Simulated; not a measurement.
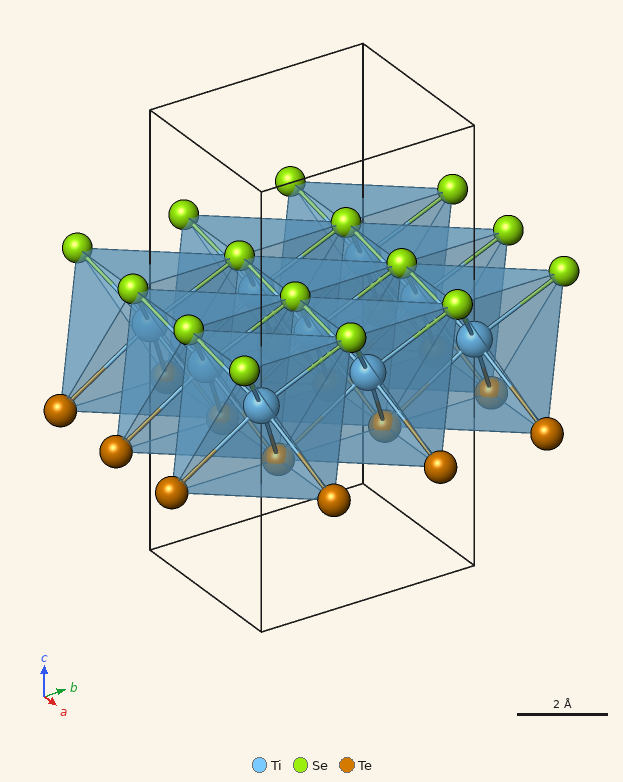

**Figure 1.** The structure as given in the input (polyhedral view of the 2 × 2 repeat of the cell, with the vacuum cut short, seen slightly off an axis; polyhedra are completed across the faces of the cell). An atom can appear more than once, as a periodic image.

**Geometry relaxation, with input and output: TiTeSe (part 1 of 2)**

TiTeSe (slab, 3 atoms in the cell), computed with DFT, HSE06, plane waves, PAW (unnamed code).

The run did not end well. The geometry comes from this level: r2SCAN.

**Input**
```yaml
crystal:
  lattice:
    - [3.68315534, 0.0, 0.0]
    - [-1.84157767, 3.1897060906, 0.0]
    - [0.0, 0.0, 30.7625539864]
  atoms:
    - { symbol: Ti, position: [0.0, 0.0, 0.2972932507] }
    - { symbol: Se, position: [0.3333333333, 0.6666666667, 0.3421224698] }
    - { symbol: Te, position: [0.6666666667, 0.3333333333, 0.2382747343] }
  periodic: [true, true, false]
kpoints:
  mp_grid: { grid: [6, 6, 1] }
hamiltonian:
  xc: hse06
scf:
  occupations: { method: fermi_dirac, width: 0.02 }
relax:
  f_tol: 0.005
  cell: {}
output:
  write_density: true
  write_potential: true
  elf: true
  volumetric_format: npy
```

Launch command:
```bash
dft run input.yaml --threads 4 --pin off --max-ram 5529MiB --backend cpu --events-out ev --progress --plain --runs-dir out
```

**The program's output**
```
Engine: dft, x86_64-unknown-linux-gnu
Pseudopotentials: kind: paw
Pseudopotential: Ti, paw, valence charge 12, recommended cutoff 420 eV (normal), Ti.paw
Pseudopotential: Se, paw, valence charge 16, recommended cutoff 420 eV (normal), Se.paw
Pseudopotential: Te, paw, valence charge 16, recommended cutoff 420 eV (normal), Te.paw
Functional definition: HSE06
  parameter a = 0.25
  parameter omega = 0.11/bohr
  exchange = pbe_x - a*pbe_x_sr(omega) + a*exact_x_sr(omega)
  correlation = pbe_c
Crystal: 3 atoms, lattice volume = 361.404 Å³
Basis set: ecut = 420 eV, 7063 PW (Γ), exchange–correlation on 50×50×432 points (8 copies of the dense FFT grid, shifted against one another)
Bands: 27, of which v1, the nominal top of the filled ones, is band 22 counted from 1 (21 counted from 0)
Symmetry: 6 space group operations
Space group: P3m1 (ITA 156), of the structure as read, at distance tolerance 7.1e-5 Å
k-points: 7 of 36 (time reversal used)
Non-local potential: Ti, projectors of the file, l = 0: 3, l = 1: 2, l = 2: 3, l = 3: 1
Non-local potential: Se, projectors of the file, l = 0: 2, l = 1: 2, l = 2: 3, l = 3: 1
Non-local potential: Te, projectors of the file, l = 0: 2, l = 1: 2, l = 2: 2, l = 3: 2
PAW form: soft (Blöchl's): semilocal exchange-correlation on the pseudo side does not see the compensation charge
PAW frozen core: Ti, regenerated for the run's functional, and the local potential with it (the file was generated under x = pbe(κ = 0.804, μ = 0.2195149727645171), c = pbe(β = 0.06672455060314922))
PAW frozen core: Se, regenerated for the run's functional, and the local potential with it (the file was generated under x = pbe(κ = 0.804, μ = 0.2195149727645171), c = pbe(β = 0.06672455060314922))
PAW frozen core: Te, regenerated for the run's functional, and the local potential with it (the file was generated under x = pbe(κ = 0.804, μ = 0.2195149727645171), c = pbe(β = 0.06672455060314922))
PAW one-centre angular grid: Ti, 590 points (default); XC on 64 Gauss nodes
PAW one-centre angular grid: Se, 590 points (default); XC on 64 Gauss nodes
PAW one-centre angular grid: Te, 590 points (default); XC on 64 Gauss nodes
Initial density: superposition of atomic densities (neutral atoms: chi_scale 0, normalization atom), corrected by the library's trained network
Initial wavefunctions: pseudopotential atomic-orbital guess
Functional: x = pbe(κ = 0.804, μ = 0.2195149727645171), c = pbe(β = 0.06672455060314922), warm-up for x = pbe(κ = 0.804, μ = 0.2195149727645171) + 0.25 (exact − pbe) at short range (hse, ω = 0.20786987370883472 Å⁻¹), c = pbe(β = 0.06672455060314922); HSE06 as pw.x's `hse` composes it (authors' and Libxc's form: `xc: wpbeh`)
SCF iter   1: F=—  HF=-14951.463195 eV  |F-HF|=—  |Δ(HF+E_count)|=         —  Δρ=1.88e-3  dr2=1.50e-1  ethr=1.77e-3  ⟨swp⟩=6.1  Hψ=755  notcnv=0
preconditioner: auto → none  [insulator: Δε(μ)=0.095 eV  Ē_g=6.618 eV  σ=0.020 eV  W_gap=0.62  n_scr=18 (ndim 8)  ℏωp=7.8 eV  f_vac=0.768  D(μ)=2.17/eV (n_scr^D=10)]
SCF iter   2: F=—  HF=-14951.770193 eV  |F-HF|=—  |Δ(HF+E_count)|=   3.07e-1  Δρ=1.01e-2  dr2=4.34e0  ethr=3.41e-4  ⟨swp⟩=5.6  Hψ=542  notcnv=0  recentre
iter 3 solved again at ethr=2.65e-5 eV; its pass at ethr=3.41e-4 eV (dr2=1.16e-2 eV) is discarded
SCF iter   3: F=—  HF=-14951.453565 eV  |F-HF|=—  |Δ(HF+E_count)|=   3.17e-1  Δρ=1.08e-3  dr2=1.19e-2  ethr=2.65e-5  ⟨swp⟩=3.1  Hψ=909  notcnv=0
SCF iter   4: F=—  HF=-14951.452984 eV  |F-HF|=—  |Δ(HF+E_count)|=   5.81e-4  Δρ=5.16e-4  dr2=1.18e-3  ethr=2.65e-5  ⟨swp⟩=3.1  Hψ=408  notcnv=0
SCF iter   5: F=—  HF=-14951.453866 eV  |F-HF|=—  |Δ(HF+E_count)|=   8.82e-4  Δρ=3.60e-4  dr2=1.22e-3  ethr=2.68e-6  ⟨swp⟩=3.7  Hψ=455  notcnv=0
SCF iter   6: F=—  HF=-14951.453786 eV  |F-HF|=—  |Δ(HF+E_count)|=   7.96e-5  Δρ=9.33e-5  dr2=4.30e-5  ethr=2.68e-6  ⟨swp⟩=3.0  Hψ=383  notcnv=0
SCF iter   7: F=—  HF=-14951.453818 eV  |F-HF|=—  |Δ(HF+E_count)|=   3.18e-5  Δρ=3.61e-5  dr2=6.72e-6  ethr=9.78e-8  ⟨swp⟩=4.0  Hψ=425  notcnv=0
SCF iter   8: F=—  HF=-14951.453826 eV  |F-HF|=—  |Δ(HF+E_count)|=   8.14e-6  Δρ=1.10e-5  dr2=1.07e-6  ethr=1.53e-8  ⟨swp⟩=4.0  Hψ=437  notcnv=0
SCF iter   9: F=—  HF=-14951.453822 eV  |F-HF|=—  |Δ(HF+E_count)|=   3.65e-6  Δρ=3.93e-6  dr2=9.67e-8  ethr=2.44e-9  ⟨swp⟩=3.0  Hψ=361  notcnv=0
SCF iter  10: F=—  HF=-14951.453885 eV  |F-HF|=—  |Δ(HF+E_count)|=   6.31e-5  Δρ=1.33e-6  dr2=2.16e-8  ethr=2.20e-10  ⟨swp⟩=4.0  Hψ=509  notcnv=0
SCF iter  11: F=—  HF=-14951.453885 eV  |F-HF|=—  |Δ(HF+E_count)|=   3.52e-9  Δρ=1.28e-6  dr2=7.28e-8  ethr=4.91e-11  ⟨swp⟩=4.0  Hψ=453  notcnv=0  recentre
SCF iter  12: F=—  HF=-14951.453885 eV  |F-HF|=—  |Δ(HF+E_count)|=   5.81e-9  Δρ=8.51e-7  dr2=1.28e-8  ethr=4.91e-11  ⟨swp⟩=3.4  Hψ=382  notcnv=0
SCF iter  13: F=—  HF=-14951.453885 eV  |F-HF|=—  |Δ(HF+E_count)|=   1.25e-9  Δρ=1.73e-7  dr2=4.50e-10  ethr=2.91e-11  ⟨swp⟩=3.0  Hψ=353  notcnv=0
SCF iter  14: F=-14951.453885 eV  HF=-14951.453885 eV  |F-HF|=2.73e-11  |Δ(HF+E_count)|=  5.71e-10  Δρ=5.47e-8  dr2=1.65e-11  ethr=1.02e-12  ⟨swp⟩=4.4  Hψ=426  notcnv=0
SCF 1 converged in 14 iterations: F = -14951.453885 eV  dr2 = 1.65e-11
  greatest PAW one-centre occupation: 1.000 electrons in one spin orbital (limit 2), on the Se atom at site 1 (counted from 0), in its partial waves of l = 2
Initial density: handed on by an earlier stage of this run
Initial wavefunctions: those handed on with the density
Functional: x = pbe(κ = 0.804, μ = 0.2195149727645171) + 0.25 (exact − pbe) at short range (hse, ω = 0.20786987370883472 Å⁻¹), c = pbe(β = 0.06672455060314922); HSE06 as pw.x's `hse` composes it (authors' and Libxc's form: `xc: wpbeh`)
Exchange kernel: α = 0.2500, screened, ω = 0.2079 Å⁻¹, Wigner–Seitz truncation, v(0) = 1046.4587 eV·Å³, q-mesh 6×6×1, nearest image of the exchange supercell L = 22.10 Å, pair-density grid 18×18×144, without the augmentation charges, whose exchange is taken in its separable form by FFT convolution over the k-point mesh (sized by the pseudopotential files, 24×24×216 at the most), smooth part of the exact exchange by density-matrix convolution
Frozen-core exchange: fock
iter 1 solved again at ethr=2.96e-3 eV; its pass at ethr=1.00e-1 eV (dr2=1.30e0 eV) is discarded
SCF iter   1: F=—  HF=-14957.160079 eV  |F-HF|=—  |Δ(HF+E_count)|=         —  Δρ=1.32e-2  dr2=1.46e0  ethr=2.96e-3  ⟨swp⟩=4.1  Hψ=823  notcnv=0
preconditioner: auto → none  [insulator: Δε(μ)=0.065 eV  Ē_g=8.360 eV  σ=0.020 eV  W_gap=0.56  n_scr=18 (ndim 8)  ℏωp=7.8 eV  f_vac=0.768  D(μ)=2.28/eV (n_scr^D=10)]
SCF iter   2: F=—  HF=-14958.325158 eV  |F-HF|=—  |Δ(HF+E_count)|=    1.17e0  Δρ=3.77e-2  dr2=1.43e1  ethr=2.96e-3  ⟨swp⟩=5.0  Hψ=576  notcnv=0  recentre
SCF iter   3: F=—  HF=-14956.985653 eV  |F-HF|=—  |Δ(HF+E_count)|=    1.34e0  Δρ=4.84e-3  dr2=2.80e-1  ethr=2.96e-3  ⟨swp⟩=5.0  Hψ=536  notcnv=0
SCF iter   4: F=—  HF=-14956.956343 eV  |F-HF|=—  |Δ(HF+E_count)|=   2.93e-2  Δρ=2.22e-3  dr2=3.13e-2  ethr=6.16e-4  ⟨swp⟩=3.7  Hψ=409  notcnv=0
SCF iter   5: F=—  HF=-14956.964119 eV  |F-HF|=—  |Δ(HF+E_count)|=   7.78e-3  Δρ=3.59e-3  dr2=9.65e-2  ethr=5.02e-5  ⟨swp⟩=5.1  Hψ=579  notcnv=0  recentre
SCF iter   6: F=—  HF=-14956.952645 eV  |F-HF|=—  |Δ(HF+E_count)|=   1.15e-2  Δρ=9.87e-4  dr2=8.70e-3  ethr=5.02e-5  ⟨swp⟩=5.1  Hψ=558  notcnv=0
SCF iter   7: F=—  HF=-14956.974787 eV  |F-HF|=—  |Δ(HF+E_count)|=   2.21e-2  Δρ=1.11e-3  dr2=8.24e-3  ethr=1.16e-5  ⟨swp⟩=4.3  Hψ=530  notcnv=0
SCF iter   8: F=—  HF=-14956.973557 eV  |F-HF|=—  |Δ(HF+E_count)|=   1.23e-3  Δρ=2.27e-4  dr2=4.51e-4  ethr=1.16e-5  ⟨swp⟩=3.7  Hψ=425  notcnv=0
SCF iter   9: F=—  HF=-14956.974398 eV  |F-HF|=—  |Δ(HF+E_count)|=   8.42e-4  Δρ=1.61e-4  dr2=6.46e-5  ethr=6.42e-7  ⟨swp⟩=3.7  Hψ=469  notcnv=0
SCF iter  10: F=—  HF=-14956.974460 eV  |F-HF|=—  |Δ(HF+E_count)|=   6.12e-5  Δρ=8.86e-5  dr2=5.51e-5  ethr=1.03e-7  ⟨swp⟩=3.9  Hψ=450  notcnv=0
SCF iter  11: F=-14956.974455 eV  HF=-14956.974456 eV  |F-HF|=1.91e-6  |Δ(HF+E_count)|=   3.19e-6  Δρ=2.36e-5  dr2=3.00e-6  ethr=1.03e-7  ⟨swp⟩=2.4  Hψ=346  notcnv=0
SCF 2 stopped early in 11 iterations: F = -14956.974455 eV  dr2 = 3.00e-6
  Residual-converged pass: ⟨swp⟩=6.3  Hψ=704  notcnv=0  max |occ|·‖R‖ = 5.9e-6 eV (tolerance 6.7e-6 eV)  dr2=2.66e-6  dr2_onsite=2.18e-7  max |Δocc| = 7.5e-9
hybrid outer 1: dexx = +2.768e-2 eV, tail = 1.77e-4 eV
Exchange kernel: α = 0.2500, screened, ω = 0.2079 Å⁻¹, Wigner–Seitz truncation, v(0) = 1046.4587 eV·Å³, q-mesh 6×6×1, nearest image of the exchange supercell L = 22.10 Å, pair-density grid 18×18×144, without the augmentation charges, whose exchange is taken in its separable form by FFT convolution over the k-point mesh (sized by the pseudopotential files, 24×24×216 at the most), smooth part of the exact exchange by density-matrix convolution
Frozen-core exchange: fock
SCF iter   1: F=—  HF=-14956.974075 eV  |F-HF|=—  |Δ(HF+E_count)|=         —  Δρ=3.99e-5  dr2=5.05e-6  ethr=2.01e-6  ⟨swp⟩=3.0  Hψ=410  notcnv=0
preconditioner: auto → none  [insulator: Δε(μ)=0.148 eV  Ē_g=7.883 eV  σ=0.020 eV  W_gap=0.66  n_scr=18 (ndim 8)  ℏωp=7.8 eV  f_vac=0.769  D(μ)=1.88/eV (n_scr^D=8)]
SCF iter   2: F=—  HF=-14956.974080 eV  |F-HF|=—  |Δ(HF+E_count)|=   4.98e-6  Δρ=3.52e-5  dr2=2.80e-5  ethr=1.12e-8  ⟨swp⟩=4.0  Hψ=547  notcnv=0
SCF iter   3: F=—  HF=-14956.974079 eV  |F-HF|=—  |Δ(HF+E_count)|=   1.02e-6  Δρ=2.61e-5  dr2=1.29e-5  ethr=1.12e-8  ⟨swp⟩=4.0  Hψ=398  notcnv=0
SCF iter   4: F=—  HF=-14956.974078 eV  |F-HF|=—  |Δ(HF+E_count)|=   1.44e-6  Δρ=1.41e-5  dr2=1.32e-6  ethr=1.12e-8  ⟨swp⟩=3.0  Hψ=358  notcnv=0
SCF iter   5: F=—  HF=-14956.974078 eV  |F-HF|=—  |Δ(HF+E_count)|=   1.55e-7  Δρ=5.60e-6  dr2=2.38e-7  ethr=2.91e-9  ⟨swp⟩=3.1  Hψ=357  notcnv=0
SCF iter   6: F=—  HF=-14956.974078 eV  |F-HF|=—  |Δ(HF+E_count)|=   2.46e-8  Δρ=1.73e-6  dr2=1.04e-8  ethr=5.34e-10  ⟨swp⟩=3.1  Hψ=365  notcnv=0
SCF iter   7: F=—  HF=-14956.974078 eV  |F-HF|=—  |Δ(HF+E_count)|=   1.16e-9  Δρ=6.25e-7  dr2=3.47e-9  ethr=2.27e-11  ⟨swp⟩=4.0  Hψ=498  notcnv=0
SCF iter   8: F=-14956.974078 eV  HF=-14956.974078 eV  |F-HF|=1.36e-10  |Δ(HF+E_count)|=   1.19e-9  Δρ=2.61e-7  dr2=3.17e-10  ethr=7.71e-12  ⟨swp⟩=3.3  Hψ=387  notcnv=0
SCF 3 stopped early in 8 iterations: F = -14956.974078 eV  dr2 = 3.17e-10
  Residual-converged pass: ⟨swp⟩=4.0  Hψ=537  notcnv=0  max |occ|·‖R‖ = 6.8e-7 eV (tolerance 7.1e-7 eV)  dr2=2.75e-10  dr2_onsite=6.16e-11  max |Δocc| = 2.1e-12
hybrid outer 2: dexx = +1.680e-6 eV, tail = 4.00e-8 eV, Δε = 3.85e-3 eV (about 9.22e-5 eV left of the loop's levels), ΔF = 1.34e-2 eV/Å (tail 1.49e-3)
Exchange kernel: α = 0.2500, screened, ω = 0.2079 Å⁻¹, Wigner–Seitz truncation, v(0) = 1046.4587 eV·Å³, q-mesh 6×6×1, nearest image of the exchange supercell L = 22.10 Å, pair-density grid 18×18×144, without the augmentation charges, whose exchange is taken in its separable form by FFT convolution over the k-point mesh (sized by the pseudopotential files, 24×24×216 at the most), smooth part of the exact exchange by density-matrix convolution
Frozen-core exchange: fock
SCF iter   1: F=—  HF=-14956.974078 eV  |F-HF|=—  |Δ(HF+E_count)|=         —  Δρ=1.23e-6  dr2=1.16e-8  ethr=4.55e-10  ⟨swp⟩=6.4  Hψ=528  notcnv=0
preconditioner: auto → none  [insulator: Δε(μ)=0.148 eV  Ē_g=7.882 eV  σ=0.020 eV  W_gap=0.66  n_scr=18 (ndim 8)  ℏωp=7.8 eV  f_vac=0.769  D(μ)=1.88/eV (n_scr^D=8)]
SCF iter   2: F=—  HF=-14956.974078 eV  |F-HF|=—  |Δ(HF+E_count)|=   8.17e-9  Δρ=2.43e-6  dr2=6.33e-8  ethr=2.49e-11  ⟨swp⟩=4.0  Hψ=463  notcnv=0
SCF iter   3: F=—  HF=-14956.974078 eV  |F-HF|=—  |Δ(HF+E_count)|=   6.20e-9  Δρ=6.23e-7  dr2=6.31e-9  ethr=2.49e-11  ⟨swp⟩=4.0  Hψ=390  notcnv=0
SCF iter   4: F=—  HF=-14956.974078 eV  |F-HF|=—  |Δ(HF+E_count)|=  4.37e-10  Δρ=4.36e-7  dr2=2.77e-9  ethr=1.42e-11  ⟨swp⟩=3.4  Hψ=364  notcnv=0
SCF iter   5: F=—  HF=-14956.974078 eV  |F-HF|=—  |Δ(HF+E_count)|=  2.98e-10  Δρ=1.89e-7  dr2=5.60e-10  ethr=6.22e-12  ⟨swp⟩=2.6  Hψ=347  notcnv=0
SCF iter   6: F=—  HF=-14956.974078 eV  |F-HF|=—  |Δ(HF+E_count)|=  1.13e-10  Δρ=5.86e-8  dr2=1.97e-11  ethr=1.26e-12  ⟨swp⟩=3.1  Hψ=359  notcnv=0
SCF iter   7: F=-14956.974078 eV  HF=-14956.974078 eV  |F-HF|=3.64e-11  |Δ(HF+E_count)|=  4.73e-11  Δρ=1.67e-8  dr2=1.03e-12  ethr=1.00e-12  ⟨swp⟩=2.0  Hψ=343  notcnv=0
SCF 4 converged in 7 iterations: F = -14956.974078 eV  dr2 = 1.03e-12
  Residual-converged pass: ⟨swp⟩=6.7  Hψ=753  notcnv=0  max |occ|·‖R‖ = 9.4e-9 eV (tolerance 1.0e-8 eV)  dr2=5.77e-13  dr2_onsite=1.31e-13  max |Δocc| = 5.8e-15
hybrid outer 3: dexx = +2.603e-9 eV, tail = 3.01e-11 eV, Δε = 1.24e-4 eV (about 4.04e-6 eV left of the loop's levels), ΔF = 1.68e-4 eV/Å (tail 3.95e-5)
relax step   1: F+E_penalty+E_count = -14956.97407757 eV  Δ(F+E_penalty+E_count) = +0.000e0 eV  max|allowed force component| = 2.045e-1 eV/Å  Δτ_max = 0.0000 Å  P = -0.890 N/m  Ω = 361.404 Å³  fix = [c, alpha, beta]  reactions: c -0.000 N/m  (40 SCF iters, accepted)
Crystal: 3 atoms, lattice volume = 355.732 Å³
Basis set: ecut = 420 eV, 6835 PW (Γ), exchange–correlation on 50×50×432 points (8 copies of the dense FFT grid, shifted against one another)
Exchange kernel: α = 0.2500, screened, ω = 0.2079 Å⁻¹, Wigner–Seitz truncation, v(0) = 1046.4089 eV·Å³, q-mesh 6×6×1, nearest image of the exchange supercell L = 21.92 Å, pair-density grid 18×18×144, without the augmentation charges, whose exchange is taken in its separable form by FFT convolution over the k-point mesh (sized by the pseudopotential files, 24×24×216 at the most), smooth part of the exact exchange by density-matrix convolution
Frozen-core exchange: fock
iter 1 solved again at ethr=1.46e-4 eV; its pass at ethr=1.00e-1 eV (dr2=6.42e-2 eV) is discarded
```

Cost: the HSE06 relaxation behind this (3 atoms in its input) was stopped at its time limit after 9.6 min of wall time on 4 threads of Intel Xeon at 2.5 GHz (Skylake/Cascade Lake), with a peak memory of 3.6 GiB. The host was shared, and the unnamed code was a development build.
